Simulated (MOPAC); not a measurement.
Geometry relaxation of GeH$_{2}$ClF

GeH$_{2}$ClF, SMILES [F][GeH2][Cl], computed with PM6-D3H4, closed shell, dispersion D3H4 (MOPAC 23.2.5).

The atoms were displaced at random from an optimised geometry.

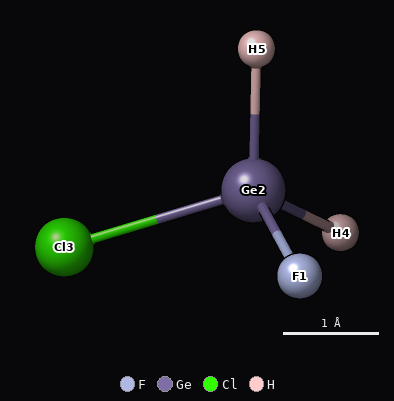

Fig. 1: The input geometry (ball-and-stick view, seen at a tilt; atoms are numbered from 1 in the order of the input). Sticks mark near contacts.

## Input (mol.mop)
```
PM6-D3H4 EF DISP CYCLES=300 PRECISE BONDS GNORM=0.01 AUX(PRECISION=6) T=10M THREADS=1

[F][GeH2][Cl]
F     -0.260241    -0.499552     1.582436
Ge     0.133988    -0.083772    -0.051249
Cl    -1.392167     1.232525    -0.706745
H      0.063529    -1.387852    -0.868543
H      1.484731     0.645807    -0.040559
```

Hardware: 1 thread of AMD EPYC (Zen 3), 16 GiB of memory available, shared host.

Run as:
```bash
mopac mol.mop
```

## The program's output
```
MOPAC v23.2.5
PM6-D3H4 CALCULATION RESULTS

 *  PM6-D3H4   - CORRECT DISPERSION AND HYDROGEN BOND TERMS USING THE D3H4 METHOD
 *  PRECISE    - TIGHTER CRITERIA TO BE USED
 *  EF         - USE EF ROUTINE FOR MINIMUM SEARCH
 *  THREADS=1  - MULTI-THREADING NOT USED
 *  CYCLES=    - DO A MAXIMUM OF 300 STEPS
 *  GNORM      - EXIT WHEN GRADIENT NORM DROPS BELOW 0.010
 *  AUX        - OUTPUT AUXILIARY INFORMATION
 *  DISP       - PRINT DISPERSION AND HYDROGEN BOND ENERGIES
 *  BONDS      - FINAL BOND-ORDER MATRIX TO BE PRINTED
PM6-D3H4 EF DISP CYCLES=300 PRECISE BONDS GNORM=0.01 AUX(PRECISION=6) T=10M THREADS=1

 [F][GeH2][Cl]
   ATOM   CHEMICAL          X               Y               Z
  NUMBER   SYMBOL      (ANGSTROMS)     (ANGSTROMS)     (ANGSTROMS)

     1       F         -0.26024100  *  -0.49955200  *   1.58243600  *
     2      Ge          0.13398800  *  -0.08377200  *  -0.05124900  *
     3      Cl         -1.39216700  *   1.23252500  *  -0.70674500  *
     4       H          0.06352900  *  -1.38785200  *  -0.86854300  *
     5       H          1.48473100  *   0.64580700  *  -0.04055900  *

          CARTESIAN COORDINATES

    NO.       ATOM           X           Y           Z

     1         F         -0.2602     -0.4996      1.5824
     2        Ge          0.1340     -0.0838     -0.0512
     3        Cl         -1.3922      1.2325     -0.7067
     4         H          0.0635     -1.3879     -0.8685
     5         H          1.4847      0.6458     -0.0406

           Empirical Formula: H2 F Ge Cl  =     5 atoms

      MOLECULAR POINT GROUP   :   Cs

      RHF CALCULATION, NO. OF DOUBLY OCCUPIED LEVELS = 10

          Geometry optimization using EF

          DIAGONAL MATRIX USED AS START HESSIAN
```

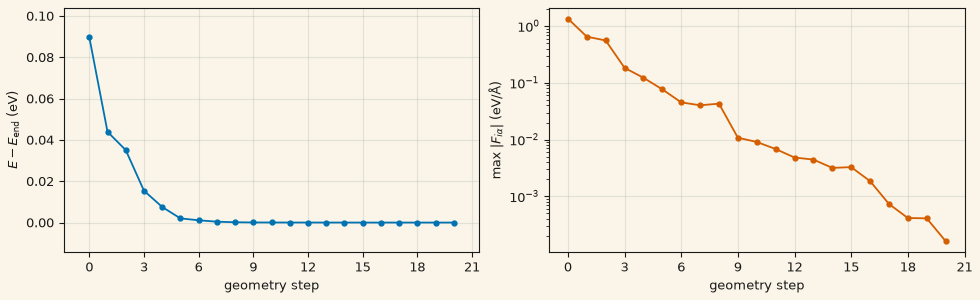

Fig. 2: Progress of the relaxation, step by step (steps are counted from 0).

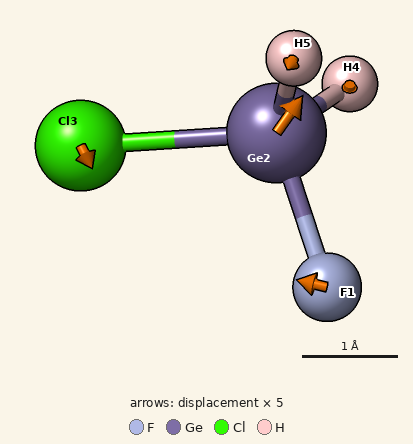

Fig. 3: The starting structure with the displacements as orange arrows, magnified 5 times (ball-and-stick view, seen at a tilt). The two geometries are laid on each other by the best rigid fit. The atom that moves furthest after the best rigid fit is Ge2 (0.099 Å). By element the largest moves are Ge 0.099 Å, F 0.069 Å, Cl 0.059 Å, H 0.037 Å. Among the contacts that change: Ge2–H4 1.541 → 1.497 Å, Ge2–Cl3 2.119 → 2.158 Å, F1–Ge2 1.731 → 1.758 Å. Among the angles that change: H4–Ge2–H5 116.5° → 125.3°, F1–Ge2–Cl3 106.1° → 98.1°. Over 20 geometry steps the energy falls by 0.090 eV. The largest force component goes from 1.4 to 0.00016 eV/Å. (Atoms are counted from 1 in the order of the input.)

```
 CYCLE:     1 TIME:   0.016 TIME LEFT: 10.00M  GRAD.:    50.323 HEAT: -89.80674
 CYCLE:     2 TIME:   0.000 TIME LEFT: 10.00M  GRAD.:    24.226 HEAT: -90.86296
 CYCLE:     3 TIME:   0.008 TIME LEFT: 10.00M  GRAD.:    25.847 HEAT: -91.06705
 CYCLE:     4 TIME:   0.000 TIME LEFT: 10.00M  GRAD.:     9.121 HEAT: -91.52043
 CYCLE:     5 TIME:   0.008 TIME LEFT: 10.00M  GRAD.:     6.078 HEAT: -91.70215
 CYCLE:     6 TIME:   0.000 TIME LEFT: 10.00M  GRAD.:     4.021 HEAT: -91.82953
 CYCLE:     7 TIME:   0.008 TIME LEFT: 10.00M  GRAD.:     2.331 HEAT: -91.85065
 CYCLE:     8 TIME:   0.000 TIME LEFT: 10.00M  GRAD.:     1.810 HEAT: -91.86627
 CYCLE:     9 TIME:   0.000 TIME LEFT: 10.00M  GRAD.:     1.500 HEAT: -91.87275
 CYCLE:    10 TIME:   0.008 TIME LEFT: 10.00M  GRAD.:     0.455 HEAT: -91.87499
 CYCLE:    11 TIME:   0.000 TIME LEFT: 10.00M  GRAD.:     0.373 HEAT: -91.87534
 CYCLE:    12 TIME:   0.008 TIME LEFT: 10.00M  GRAD.:     0.295 HEAT: -91.87557
 CYCLE:    13 TIME:   0.000 TIME LEFT: 10.00M  GRAD.:     0.243 HEAT: -91.87575
 CYCLE:    14 TIME:   0.008 TIME LEFT: 10.00M  GRAD.:     0.176 HEAT: -91.87593
 CYCLE:    15 TIME:   0.000 TIME LEFT: 10.00M  GRAD.:     0.131 HEAT: -91.87598
 CYCLE:    16 TIME:   0.008 TIME LEFT: 10.00M  GRAD.:     0.110 HEAT: -91.87608
 CYCLE:    17 TIME:   0.000 TIME LEFT: 10.00M  GRAD.:     0.063 HEAT: -91.87610
 CYCLE:    18 TIME:   0.008 TIME LEFT: 10.00M  GRAD.:     0.037 HEAT: -91.87611
 CYCLE:    19 TIME:   0.000 TIME LEFT: 10.00M  GRAD.:     0.017 HEAT: -91.87611
 CYCLE:    20 TIME:   0.000 TIME LEFT: 10.00M  GRAD.:     0.016 HEAT: -91.87611
 CYCLE:    21 TIME:   0.008 TIME LEFT: 10.00M  GRAD.:     0.007 HEAT: -91.87612

     GRADIENT =  0.00744 IS LESS THAN CUTOFF =  0.01000

 -------------------------------------------------------------------------------
 PM6-D3H4 EF DISP CYCLES=300 PRECISE BONDS GNORM=0.01 AUX(PRECISION=6) T=10M THREADS=1

 [F][GeH2][Cl]

     GEOMETRY OPTIMISED USING EIGENVECTOR FOLLOWING (EF).
     SCF FIELD WAS ACHIEVED

                              PM6-D3H4 CALCULATION

          FINAL HEAT OF FORMATION =        -91.87612 KCAL/MOL =    -384.40967 KJ/MOL

          TOTAL ENERGY            =     -19248.21047 KCAL/MOL = ELECTRONIC ENERGY + CORE-CORE REPULSION
          ENERGY OF ATOMS         =      19156.61728 KCAL/MOL
                              SUM =        -91.59319 KCAL/MOL
          DISPERSION ENERGY       =         -0.31082 KCAL/MOL
          H - H CORRECTION ENERGY =          0.02790 KCAL/MOL
                              SUM =        -91.87612 KCAL/MOL = FINAL HEAT OF FORMATION

          TOTAL ENERGY            =       -834.68141 EV
          ELECTRONIC ENERGY       =      -1585.13951 EV
          CORE-CORE REPULSION     =        750.45811 EV
          COSMO AREA              =        104.34 SQUARE ANGSTROMS
          COSMO VOLUME            =         91.95 CUBIC ANGSTROMS

          GRADIENT NORM           =          0.00744          =       0.00333 PER ATOM
          IONIZATION POTENTIAL    =         11.042515 EV
          HOMO LUMO ENERGIES (EV) =        -11.043 -0.762
          NO. OF FILLED LEVELS    =         10
          MOLECULAR WEIGHT        =        129.0572         POINT GROUP:  Cs

          MOLECULAR DIMENSIONS (Angstroms)

            Atom       Atom       Distance
            H     4   Cl     3     2.99245
            H     5    F     1     2.61119
           Cl     3    F     1     1.96633

          SCF CALCULATIONS        =         23

          WALL-CLOCK TIME         =      0.094 SECONDS
          COMPUTATION TIME        =      0.068 SECONDS

   ATOM   CHEMICAL          X               Y               Z
  NUMBER   SYMBOL      (ANGSTROMS)     (ANGSTROMS)     (ANGSTROMS)

     1       F         -0.32880993  *  -0.43766920  *   1.56010086  *
     2      Ge          0.18881237  *  -0.11242934  *  -0.08804225  *
     3      Cl         -1.40933457  *   1.22402836  *  -0.65127638  *
     4       H          0.02622314  *  -1.39456407  *  -0.84342488  *
     5       H          1.45628606  *   0.67744223  *   0.01456305  *

                             CARTESIAN COORDINATES

   1    F       -0.328809925    -0.437669198     1.560100863
   2   Ge        0.188812367    -0.112429340    -0.088042246
   3   Cl       -1.409334572     1.224028357    -0.651276379
   4    H        0.026223144    -1.394564070    -0.843424878
   5    H        1.456286055     0.677442234     0.014563046

           Empirical Formula: H2 F Ge Cl  =     5 atoms

      MOLECULAR POINT GROUP   :   Cs

                  EIGENVALUES
 -38.70707 -26.50745 -19.72026 -15.40567 -15.20871 -13.82173 -13.07739 -12.84557
 -11.34153 -11.04252  -0.76179   0.29597   1.82876   2.35142  90.53015  90.67034
  90.71731  91.41575  91.41749

              NET ATOMIC CHARGES AND DIPOLE CONTRIBUTIONS

  ATOM NO.   TYPE          CHARGE      No. of ELECS.   s-Pop       p-Pop       d-Pop
    1          F          -0.448968        7.4490     1.96515     5.48382
    2         Ge           0.715301        3.2847     1.18938     2.09532
    3         Cl          -0.326758        7.3268     1.99685     5.32674     0.00316
    4          H           0.030215        0.9698     0.96979
    5          H           0.030210        0.9698     0.96979
 DIPOLE           X         Y         Z       TOTAL
 POINT-CHG.     3.785    -1.468    -2.765     4.912
 HYBRID        -0.568     0.246     0.352     0.712
 SUM            3.217    -1.221    -2.413     4.203

          ATOMIC ORBITAL ELECTRON POPULATIONS

     Atom    s        px        py        pz      x^2-y^2     xz        z^2       yz        xy
    1  F   1.96515   1.93920   1.96621   1.57841
    2 Ge   1.18938   0.74220   0.79283   0.56029
    3 Cl   1.99685   1.65024   1.75250   1.92400   0.00045   0.00042   0.00049   0.00034   0.00146
    4  H   0.96979
    5  H   0.96979

          BONDING CONTRIBUTION OF EACH M.O.

  0.1651  0.0919  1.5578  0.4897  0.4293  1.3716  1.2497  1.3875  0.1790  0.4444
 -1.7058 -1.6426 -2.1037 -1.9040 -0.0068 -0.0013 -0.0017 -0.0000 -0.0002

            (VALENCIES)   BOND ORDERS

     1  F     (0.841)     2 Ge 0.773     3 Cl 0.039     4  H 0.015     5  H 0.015

     2 Ge     (3.563)     4  H 0.949     5  H 0.949     3 Cl 0.893     1  F 0.773

     3 Cl     (0.963)     2 Ge 0.893     1  F 0.039     4  H 0.016     5  H 0.016

     4  H     (0.999)     2 Ge 0.949     5  H 0.019     3 Cl 0.016     1  F 0.015

     5  H     (0.999)     2 Ge 0.949     4  H 0.019     3 Cl 0.016     1  F 0.015

 *                    *
 * JOB ENDED NORMALLY *
 *                    *

 TOTAL JOB TIME:             0.10 SECONDS

 == MOPAC DONE ==
```

## Trajectory as extended XYZ (Å, eV, eV/Å), 21 frames, from step=0 to step=20
```
5
Properties=species:S:1:pos:R:3:forces:R:3 step=0 energy=-3.89439
F    -0.2602   -0.4996    1.5824   -0.2455   0.0228   0.4356
Ge    0.1340   -0.0838   -0.0512    1.3515  -0.6477  -1.0513
Cl   -1.3922    1.2325   -0.7067   -0.3382   0.2299   0.0442
H     0.0635   -1.3879   -0.8685   -0.1290   0.5732   0.4317
H     1.4847    0.6458   -0.0406   -0.6388  -0.1782   0.1398
5
Properties=species:S:1:pos:R:3:forces:R:3 step=1 energy=-3.94019
F    -0.2751   -0.4995    1.6108    0.0491   0.2698  -0.6506
Ge    0.1514   -0.0910   -0.0724    0.4909  -0.2386   0.3926
Cl   -1.4039    1.2400   -0.7035   -0.0854   0.0260   0.1190
H     0.0622   -1.3691   -0.8462   -0.1661  -0.0695   0.0171
H     1.4719    0.6435   -0.0255   -0.2885   0.0122   0.1219
5
Properties=species:S:1:pos:R:3:forces:R:3 step=2 energy=-3.94904
F    -0.2829   -0.4776    1.5715   -0.2088   0.0127   0.4020
Ge    0.1682   -0.1077   -0.0637    0.0976   0.5450  -0.3181
Cl   -1.4185    1.2466   -0.6938    0.2152  -0.2101   0.1830
H     0.0561   -1.3594   -0.8228   -0.1844  -0.5571  -0.3442
H     1.4563    0.6412   -0.0098    0.0803   0.2095   0.0773
5
Properties=species:S:1:pos:R:3:forces:R:3 step=3 energy=-3.96870
F    -0.2879   -0.4745    1.5815   -0.1040   0.0686   0.0021
Ge    0.1678   -0.1037   -0.0706    0.0632  -0.0369  -0.1837
Cl   -1.4136    1.2411   -0.6890    0.1118  -0.1265   0.1395
H     0.0520   -1.3776   -0.8448   -0.1244  -0.0688  -0.0187
H     1.4566    0.6451   -0.0008    0.0534   0.1635   0.0608
5
Properties=species:S:1:pos:R:3:forces:R:3 step=4 energy=-3.97658
F    -0.2974   -0.4629    1.5789   -0.0692   0.0557  -0.0945
Ge    0.1709   -0.1055   -0.0789    0.1229  -0.1031  -0.0307
Cl   -1.4100    1.2348   -0.6777    0.0292  -0.0529   0.0828
H     0.0462   -1.3856   -0.8487   -0.0819   0.0131   0.0266
H     1.4556    0.6556    0.0174   -0.0010   0.0872   0.0158
5
Properties=species:S:1:pos:R:3:forces:R:3 step=5 energy=-3.98210
F    -0.3142   -0.4428    1.5684   -0.0459  -0.0012  -0.0715
Ge    0.1803   -0.1114   -0.0885    0.0730  -0.0767   0.0529
Cl   -1.4086    1.2276   -0.6597   -0.0100  -0.0086   0.0176
H     0.0361   -1.3954   -0.8509   -0.0227   0.0626   0.0433
H     1.4509    0.6705    0.0397    0.0056   0.0239  -0.0423
5
Properties=species:S:1:pos:R:3:forces:R:3 step=6 energy=-3.98302
F    -0.3193   -0.4384    1.5643   -0.0424  -0.0162  -0.0239
Ge    0.1835   -0.1133   -0.0895    0.0435  -0.0128   0.0453
Cl   -1.4089    1.2264   -0.6554   -0.0042  -0.0095   0.0066
H     0.0334   -1.3955   -0.8487   -0.0144   0.0224   0.0149
H     1.4499    0.6747    0.0384    0.0174   0.0162  -0.0428
5
Properties=species:S:1:pos:R:3:forces:R:3 step=7 energy=-3.98370
F    -0.3244   -0.4362    1.5608   -0.0320  -0.0215   0.0213
Ge    0.1867   -0.1144   -0.0891    0.0115   0.0402   0.0154
Cl   -1.4092    1.2255   -0.6523    0.0026  -0.0121   0.0007
H     0.0308   -1.3947   -0.8459   -0.0092  -0.0176  -0.0104
H     1.4500    0.6787    0.0292    0.0270   0.0110  -0.0269
5
Properties=species:S:1:pos:R:3:forces:R:3 step=8 energy=-3.98398
F    -0.3272   -0.4364    1.5599   -0.0168  -0.0148   0.0234
Ge    0.1880   -0.1142   -0.0884    0.0010   0.0429  -0.0005
Cl   -1.4090    1.2250   -0.6513    0.0003  -0.0092  -0.0011
H     0.0294   -1.3945   -0.8446   -0.0059  -0.0224  -0.0119
H     1.4510    0.6809    0.0200    0.0214   0.0035  -0.0100
5
Properties=species:S:1:pos:R:3:forces:R:3 step=9 energy=-3.98408
F    -0.3289   -0.4379    1.5604    0.0027  -0.0003  -0.0013
Ge    0.1885   -0.1132   -0.0877    0.0010   0.0108  -0.0067
Cl   -1.4086    1.2246   -0.6513   -0.0080  -0.0021  -0.0012
H     0.0283   -1.3949   -0.8438   -0.0025  -0.0029   0.0018
H     1.4529    0.6819    0.0108    0.0068  -0.0055   0.0074
5
Properties=species:S:1:pos:R:3:forces:R:3 step=10 energy=-3.98409
F    -0.3283   -0.4379    1.5606   -0.0010  -0.0016  -0.0015
Ge    0.1882   -0.1132   -0.0879    0.0030   0.0091  -0.0021
Cl   -1.4086    1.2247   -0.6515   -0.0071  -0.0027  -0.0009
H     0.0286   -1.3951   -0.8439   -0.0031  -0.0016   0.0015
H     1.4528    0.6812    0.0132    0.0082  -0.0032   0.0029
5
Properties=species:S:1:pos:R:3:forces:R:3 step=11 energy=-3.98410
F    -0.3280   -0.4380    1.5606   -0.0025  -0.0010  -0.0029
Ge    0.1881   -0.1130   -0.0881    0.0047   0.0035   0.0020
Cl   -1.4088    1.2247   -0.6516   -0.0061  -0.0026  -0.0006
H     0.0284   -1.3955   -0.8434   -0.0030   0.0020   0.0015
H     1.4533    0.6803    0.0146    0.0068  -0.0020   0.0000
5
Properties=species:S:1:pos:R:3:forces:R:3 step=12 energy=-3.98411
F    -0.3281   -0.4381    1.5605   -0.0021   0.0002  -0.0026
Ge    0.1882   -0.1128   -0.0882    0.0039   0.0000   0.0033
Cl   -1.4089    1.2246   -0.6516   -0.0043  -0.0027  -0.0005
H     0.0281   -1.3958   -0.8427   -0.0023   0.0039   0.0006
H     1.4540    0.6796    0.0149    0.0048  -0.0014  -0.0008
5
Properties=species:S:1:pos:R:3:forces:R:3 step=13 energy=-3.98412
F    -0.3287   -0.4381    1.5600   -0.0002   0.0024   0.0007
Ge    0.1887   -0.1124   -0.0882    0.0002  -0.0029   0.0025
Cl   -1.4093    1.2244   -0.6513    0.0003  -0.0030  -0.0003
H     0.0270   -1.3961   -0.8414   -0.0007   0.0044  -0.0025
H     1.4557    0.6783    0.0144    0.0004  -0.0009  -0.0005
5
Properties=species:S:1:pos:R:3:forces:R:3 step=14 energy=-3.98412
F    -0.3287   -0.4380    1.5600   -0.0002   0.0017   0.0008
Ge    0.1887   -0.1125   -0.0882    0.0002  -0.0011   0.0017
Cl   -1.4092    1.2244   -0.6513   -0.0001  -0.0028  -0.0004
H     0.0270   -1.3958   -0.8418   -0.0008   0.0032  -0.0021
H     1.4555    0.6784    0.0142    0.0010  -0.0010   0.0000
5
Properties=species:S:1:pos:R:3:forces:R:3 step=15 energy=-3.98412
F    -0.3289   -0.4376    1.5600    0.0004  -0.0003   0.0013
Ge    0.1888   -0.1126   -0.0880   -0.0003   0.0033  -0.0013
Cl   -1.4092    1.2241   -0.6512   -0.0006  -0.0011  -0.0004
H     0.0268   -1.3948   -0.8432   -0.0009  -0.0012  -0.0008
H     1.4558    0.6782    0.0139    0.0014  -0.0007   0.0013
5
Properties=species:S:1:pos:R:3:forces:R:3 step=16 energy=-3.98413
F    -0.3289   -0.4376    1.5600    0.0002  -0.0002   0.0008
Ge    0.1888   -0.1125   -0.0881    0.0000   0.0019  -0.0006
Cl   -1.4093    1.2241   -0.6512   -0.0002  -0.0008  -0.0003
H     0.0266   -1.3947   -0.8433   -0.0007  -0.0005  -0.0005
H     1.4560    0.6778    0.0142    0.0007  -0.0003   0.0007
5
Properties=species:S:1:pos:R:3:forces:R:3 step=17 energy=-3.98413
F    -0.3289   -0.4375    1.5601    0.0002  -0.0003  -0.0004
Ge    0.1889   -0.1124   -0.0881    0.0003  -0.0007   0.0006
Cl   -1.4094    1.2239   -0.6512    0.0004   0.0002  -0.0003
H     0.0263   -1.3945   -0.8436   -0.0002   0.0004   0.0003
H     1.4566    0.6770    0.0148   -0.0006   0.0004  -0.0003
5
Properties=species:S:1:pos:R:3:forces:R:3 step=18 energy=-3.98413
F    -0.3289   -0.4376    1.5601    0.0002  -0.0002   0.0000
Ge    0.1888   -0.1124   -0.0881    0.0003   0.0001   0.0002
Cl   -1.4093    1.2240   -0.6512    0.0001  -0.0002  -0.0002
H     0.0264   -1.3946   -0.8434   -0.0004   0.0001   0.0000
H     1.4564    0.6773    0.0146   -0.0002   0.0002   0.0001
5
Properties=species:S:1:pos:R:3:forces:R:3 step=19 energy=-3.98413
F    -0.3289   -0.4376    1.5601    0.0001  -0.0002   0.0000
Ge    0.1888   -0.1124   -0.0881    0.0003   0.0001   0.0001
Cl   -1.4093    1.2240   -0.6512    0.0001  -0.0002  -0.0002
H     0.0264   -1.3946   -0.8434   -0.0004   0.0001   0.0000
H     1.4564    0.6773    0.0146   -0.0001   0.0001   0.0001
5
Properties=species:S:1:pos:R:3:forces:R:3 step=20 energy=-3.98413
F    -0.3288   -0.4377    1.5601    0.0000   0.0000   0.0000
Ge    0.1888   -0.1124   -0.0880    0.0001   0.0002  -0.0001
Cl   -1.4093    1.2240   -0.6513    0.0000  -0.0002   0.0000
H     0.0262   -1.3946   -0.8434   -0.0001   0.0000   0.0000
H     1.4563    0.6774    0.0146    0.0001   0.0000   0.0001
```

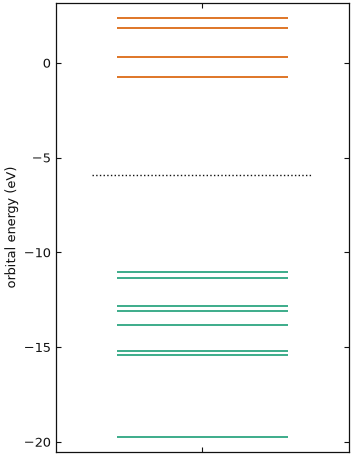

Fig. 4: Orbital energies near the frontier; the dotted line parts filled from empty levels, and levels within 0.02 eV of each other stand side by side. Highest filled −11.04 eV, lowest empty −0.76 eV, 10.28 eV apart.

## Summary

- outcome: converged
- total energy: −30.673976 hartree
- dispersion energy: −0.000495 hartree
- heat of formation: −91.88 kcal/mol
- basis functions: 19
- largest force: 0.000 eV/Å
- HOMO: −11.04 eV
- LUMO: −0.76 eV
- dipole moment: 4.20 D
- peak memory: 0.085 GiB

## Notes

MOPAC's energies along a path are heats of formation.
